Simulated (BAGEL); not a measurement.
**CH3ClF2Si (SMILES C[Si](F)(F)Cl): B3LYP/6-31G(d) (density fitting with qzvpp-jkfit, spherical functions)**

What is the energy change on altering one bond length of CH3ClF2Si at B3LYP/6-31G* (density fitting with qzvpp-jkfit, spherical functions)? 

The calculation is run with BAGEL 1.2.2.

5 further runs of the same task are left out: 3 that didn't finish, 2 set aside as unsound or not needed.

### 1 The molecule

CH3ClF2Si: 8 atoms, total charge 0, spin state singlet. As SMILES, `C[Si](F)(F)Cl`. The shape is that of a PBE0-D4/def2-TZVP optimisation.

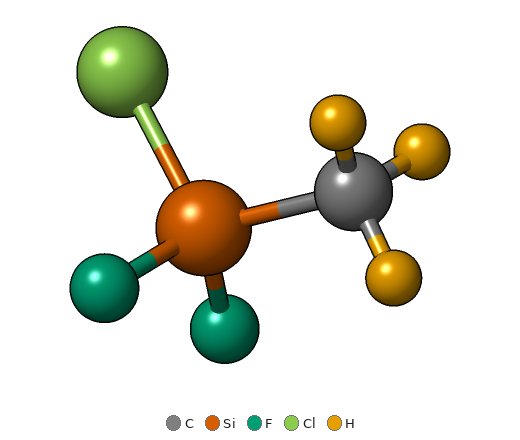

The structure, seen from a chosen angle (carbon grey, silicon orange, fluorine teal, chlorine green, hydrogen amber).

### 2 A single-point energy at B3LYP/6-31G(d) (density fitting with qzvpp-jkfit, spherical functions)

File dft.json:

```json
{ "bagel" : [

{
  "title" : "molecule",
  "basis" : "6-31gs.json",
  "df_basis" : "qzvpp-jkfit",
  "angstrom" : true,
  "geometry" : [
    { "atom" : "C", "xyz" : [      -0.808500,      -0.299000,       0.512200 ] },
    { "atom" : "Si", "xyz" : [       0.690600,       0.151400,      -0.439200 ] },
    { "atom" : "F", "xyz" : [       1.987000,      -0.472300,       0.219100 ] },
    { "atom" : "F", "xyz" : [       0.616200,      -0.415600,      -1.914200 ] },
    { "atom" : "Cl", "xyz" : [       0.963100,       2.158500,      -0.560900 ] },
    { "atom" : "H", "xyz" : [      -0.917100,      -1.385400,       0.549800 ] },
    { "atom" : "H", "xyz" : [      -0.740200,       0.080400,       1.533400 ] },
    { "atom" : "H", "xyz" : [      -1.698800,       0.124800,       0.044100 ] }
  ]
},

{ "title" : "ks", "xc_func" : "b3lyp" },

{ "title" : "print", "file" : "orbitals.molden", "orbitals" : true }

]}
```

The basis set 6-31G* is read from a file made from the Basis Set Exchange's data (not shown).

On the command line:

```sh
$ BAGEL_NUM_THREADS=1 BAGEL dft.json > dft.out
```

The log of the run:

```text
* using 1 threads per process

  ===============================================================
  ===============================================================

  *** Geometry ***

  { "atom" : "C", "xyz" : [     -1.527844,     -0.565028,      0.967918 ] },
  { "atom" : "Si", "xyz" : [      1.305045,      0.286105,     -0.829968 ] },
  { "atom" : "F", "xyz" : [      3.754886,     -0.892518,      0.414039 ] },
  { "atom" : "F", "xyz" : [      1.164449,     -0.785370,     -3.617314 ] },
  { "atom" : "Cl", "xyz" : [      1.819995,      4.078974,     -1.059947 ] },
  { "atom" : "H", "xyz" : [     -1.733068,     -2.618027,      1.038971 ] },
  { "atom" : "H", "xyz" : [     -1.398775,      0.151934,      2.897706 ] },
  { "atom" : "H", "xyz" : [     -3.210267,      0.235838,      0.083337 ] },

  Number of auxiliary basis functions:      539

  Since a DF basis is specified, we compute 2- and 3-index integrals:
    o Being stored without compression. Storage requirement is 0.030 GB

  Number of basis functions:       84
  Number of electrons      :       58

    * METHOD: MOLECULE                             0.46

  *** Kohn-Sham DFT ***

    * Removing 15697 points whose weight is below 1.00e-10
    * Grid points: 103551

  === Nuclear Repulsion ===
   314.8409167045

       - DIIS with orbital gradients will be used.

  === KS iteration (b3lyp / 6-31gs.json) ===
      0       -952.44714336          0.12416768           0.65
      1       -838.60528652          0.16157778           0.58
      2       -909.91261231          0.13843167           0.59
      3       -974.75787289          0.08824921           0.58
      4       -984.61355608          0.06995987           0.56
      5       -988.86911895          0.02916881           0.79
      6       -989.35039736          0.01252203           0.66
      7       -989.42716087          0.00814344           0.70
      8       -989.45704961          0.00538185           0.58
      9       -989.47079029          0.00170357           0.60
     10       -989.47249700          0.00020440           0.59
     11       -989.47251926          0.00008083           0.56
     12       -989.47252242          0.00000814           0.66
     13       -989.47252244          0.00000537           0.63
     14       -989.47252245          0.00000125           0.61
     15       -989.47252245          0.00000022           0.56
     16       -989.47252245          0.00000010           0.57
     17       -989.47252245          0.00000004           0.58
     18       -989.47252245          0.00000001           0.57
    * SCF iteration converged.

    * Permanent dipole moment:
           (    0.753519,     0.282169,    -0.476454) a.u.

    * METHOD: KS                                  12.50

    * METHOD: PRINT                                0.01

  ===============================================================
```

It took 14 s on 1 thread of Intel Xeon Platinum 8259CL at 2.50GHz (Skylake/Cascade Lake), shared host; peak memory 0.45 GiB.

### 3 The distorted shape, same level

File calc.json:

```json
{ "bagel" : [

{
  "title" : "molecule",
  "basis" : "6-31gs.json",
  "df_basis" : "qzvpp-jkfit",
  "angstrom" : true,
  "geometry" : [
    { "atom" : "C", "xyz" : [      -0.828990,      -0.412819,       0.205841 ] },
    { "atom" : "Si", "xyz" : [       0.670110,       0.037581,      -0.745559 ] },
    { "atom" : "F", "xyz" : [       1.966510,      -0.586119,      -0.087259 ] },
    { "atom" : "F", "xyz" : [       0.595710,      -0.529419,      -2.220559 ] },
    { "atom" : "Cl", "xyz" : [       0.942610,       2.044681,      -0.867259 ] },
    { "atom" : "H", "xyz" : [      -0.937590,      -1.499219,       0.243441 ] },
    { "atom" : "H", "xyz" : [      -0.740200,       0.080400,       1.533400 ] },
    { "atom" : "H", "xyz" : [      -1.719290,       0.010981,      -0.262259 ] }
  ]
},

{ "title" : "ks", "xc_func" : "b3lyp" },

{ "title" : "print", "file" : "orbitals.molden", "orbitals" : true }

]}
```

The basis set 6-31G* is read from a file made from the Basis Set Exchange's data (not shown).

On the command line:

```sh
$ BAGEL_NUM_THREADS=1 BAGEL calc.json > calc.out
```

The log of the run:

```text
* using 1 threads per process

  ===============================================================
  ===============================================================

  *** Geometry ***

  { "atom" : "C", "xyz" : [     -1.566564,     -0.780115,      0.388983 ] },
  { "atom" : "Si", "xyz" : [      1.266324,      0.071018,     -1.408902 ] },
  { "atom" : "F", "xyz" : [      3.716165,     -1.107604,     -0.164896 ] },
  { "atom" : "F", "xyz" : [      1.125729,     -1.000457,     -4.196248 ] },
  { "atom" : "Cl", "xyz" : [      1.781275,      3.863887,     -1.638882 ] },
  { "atom" : "H", "xyz" : [     -1.771788,     -2.833113,      0.460037 ] },
  { "atom" : "H", "xyz" : [     -1.398775,      0.151934,      2.897706 ] },
  { "atom" : "H", "xyz" : [     -3.248987,      0.020751,     -0.495598 ] },

  Number of auxiliary basis functions:      539

  Since a DF basis is specified, we compute 2- and 3-index integrals:
    o Being stored without compression. Storage requirement is 0.030 GB

  Number of basis functions:       84
  Number of electrons      :       58

    * METHOD: MOLECULE                             0.45

  *** Kohn-Sham DFT ***

    * Removing 15306 points whose weight is below 1.00e-10
    * Grid points: 103942

  === Nuclear Repulsion ===
   313.5599790674

       - DIIS with orbital gradients will be used.

  === KS iteration (b3lyp / 6-31gs.json) ===
      0       -952.83075638          0.12426725           0.72
      1       -839.23444756          0.18057794           0.56
      2       -910.64019034          0.13829957           0.56
      3       -979.54567598          0.08746533           0.69
      4       -973.78505051          0.07974587           0.62
      5       -988.43534533          0.03942562           0.58
      6       -989.30336503          0.01473088           0.56
      7       -989.28716217          0.01414575           0.56
      8       -989.40983174          0.00683934           0.57
      9       -989.42318763          0.00379917           0.56
     10       -989.43526302          0.00088803           0.56
     11       -989.43554750          0.00044669           0.56
     12       -989.43572478          0.00003285           0.56
     13       -989.43572542          0.00002605           0.57
     14       -989.43572579          0.00000590           0.56
     15       -989.43572580          0.00000196           0.56
     16       -989.43572581          0.00000098           0.57
     17       -989.43572581          0.00000030           0.56
     18       -989.43572581          0.00000009           0.62
     19       -989.43572581          0.00000003           0.56
     20       -989.43572581          0.00000002           0.56
     21       -989.43572581          0.00000001           0.56
    * SCF iteration converged.

    * Permanent dipole moment:
           (    0.760853,     0.305013,    -0.416260) a.u.

    * METHOD: KS                                  13.61

    * METHOD: PRINT                                0.01

  ===============================================================
```

Wall time 14 s (1 thread of Intel Xeon Platinum 8259CL at 2.50GHz (Skylake/Cascade Lake), shared host); peak memory 0.45 GiB.

### 4 Outcome

At B3LYP/6-31G* (density fitting with qzvpp-jkfit, spherical functions):

```
                                                         quantity          value
                                        first shape: total energy  -989.47252 Eh
                                       first shape: dipole moment         2.38 D
                                         first shape: HOMO energy       -9.21 eV
                                         first shape: LUMO energy        1.14 eV
                                       first shape: HOMO–LUMO gap       10.35 eV
                                    distorted shape: total energy  -989.43573 Eh
                                   distorted shape: dipole moment         2.34 D
                                     distorted shape: HOMO energy       -9.22 eV
                                     distorted shape: LUMO energy        0.14 eV
                                   distorted shape: HOMO–LUMO gap        9.36 eV
energy change with the C1–H7 bond stretched from 1.092 to 1.419 Å       1.001 eV
```

With the C1–H7 bond stretched from 1.092 to 1.419 Å the energy rises by 1.00 eV (23 kcal/mol). The first shape isn't relaxed at this level, so the change isn't measured from a minimum.
